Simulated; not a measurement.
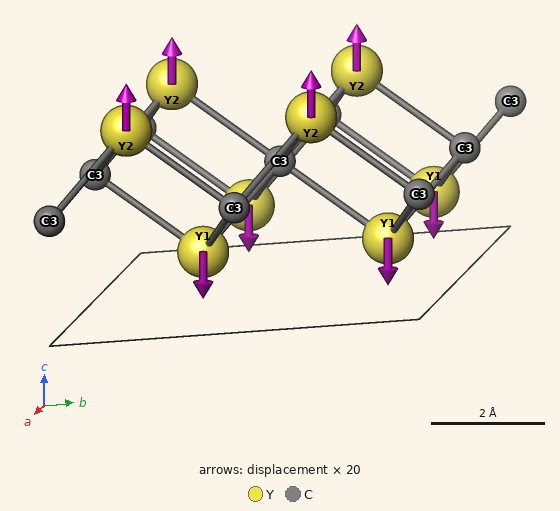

This is a relaxation of a free-standing layer of Y₂C (a generated structure, set up in P-3m1) (coarse preliminary run). The starting structure is drawn; purple arrows show the displacements (the part carried along by the change of the cell is left out), 20 times their true length.

A ball-and-stick model of the 2 × 2 repeat of the cell, outlined in the plane, without the vacuum, seen slightly off an axis.

Method: DFT PBE, scalar-relativistic, plane waves, PAW.

Input file:
```yaml
crystal:
  lattice:
    - [3.42644068, 0.0, 0.0]
    - [-1.71322034, 2.96738467, 0.0]
    - [0.0, 0.0, 17.0]
  atoms:
    - { symbol: "Y", position: [0.33333333, 0.66666667, 0.42375374] }
    - { symbol: "Y", position: [0.66666667, 0.33333333, 0.57624626] }
    - { symbol: C, position: [0.0, 0.0, 0.5] }
  periodic: [true, true, false]
basis:
  ecutwfc: 420
kpoints:
  mp_grid: { grid: [6, 6, 1] }
hamiltonian:
  xc: pbe
scf:
  occupations: { method: gaussian, width: 0.1 }
  lower_state_search: "off"
output:
  forces: true
  stress: true
  eigenvalues: true
relax:
  adjacent_minimum: "off"
  f_tol: 0.04
  max_steps: 70
  cell: { stress_2d_tol: 0.16 }
```

Run as
```bash
dft run input.yaml --threads 1 --pin off --max-ram 2048MiB --backend cpu --events-out ev --progress --plain --runs-dir out
```

Question: Atoms of which element are displaced furthest, and by how much?

Answer: Yttrium: up to 0.043 Å, against 0.000 Å for carbon.

Question: Describe the change and its energy.

Answer: The largest moves, 0.043 Å, are those of Y1 and Y2. Y2 goes along the normal (+c). C stays in place. In the plane the drawn cell goes a 6.853 → 7.117 Å (+3.9 %), b 6.853 → 7.117 Å (+3.9 %). Near-neighbour distances that change, for instance: Y1–Y1 3.426 → 3.558 Å, Y1–Y2 3.261 → 3.376 Å, Y1–C3 2.365 → 2.453 Å. After 2 accepted moves (4 points after the start) the energy has fallen by 0.205 eV per cell of the calculation. Largest force component: 1.2 eV/Å at the start, 0.018 eV/Å at the end. The line search rejected the trial step at point 1 of the run. At 1 point the geometry stayed and the basis and grid were re-selected for the new cell (energy shift of 3.4 meV per cell of the calculation at most each time). The program noted that it reset the height of the cell.

Run time: the PBE cell relaxation behind this (3 atoms in its input) needed 11 s of wall time on one thread of Intel Xeon 6975P-C (Granite Rapids), with a peak memory of 0.52 GiB. The host was shared with other jobs. The program was a development build.
